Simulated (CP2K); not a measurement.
# Ethynylacetonitrile: bond lengths and angles

Ethynylacetonitrile (C₄H₃N), its geometry optimised with PBE in CP2K. Hydrogen atoms carry no label.

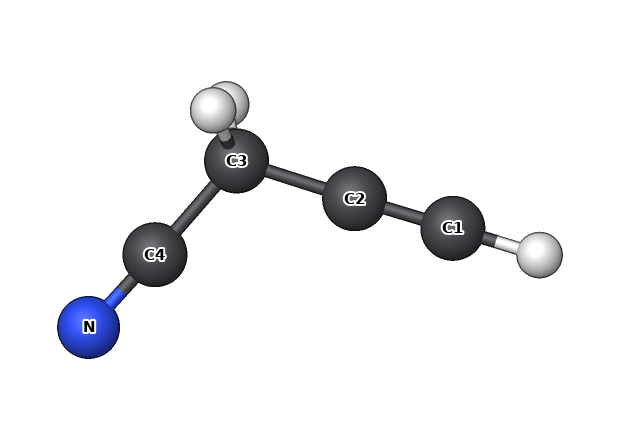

All atoms other than hydrogen lie in one plane, to within 0.01 Å. Among the bonds without hydrogen the shortest is a C–N bond with 1.163 Å, the longest a C–C bond with 1.468 Å. As a rule a carbon–carbon single bond measures about 1.54 Å, a double bond 1.34 Å and a triple bond 1.20 Å, so the lengths tell the bonds apart.

| bond | length (Å) |
| --- | --- |
| C1–C2 | 1.209 |
| C2–C3 | 1.462 |
| C3–C4 | 1.468 |
| C4–N | 1.163 |

| angle | degrees |
| --- | --- |
| C1–C2–C3 | 179.0 |
| C2–C3–C4 | 113.5 |
| C3–C4–N | 178.6 |

The run (CP2K, relaxation, PBE, C4H3N, 8 atoms, basis TZV2P-MOLOPT) took 3.7 min on 2 threads of Arm Neoverse V2, shared host.
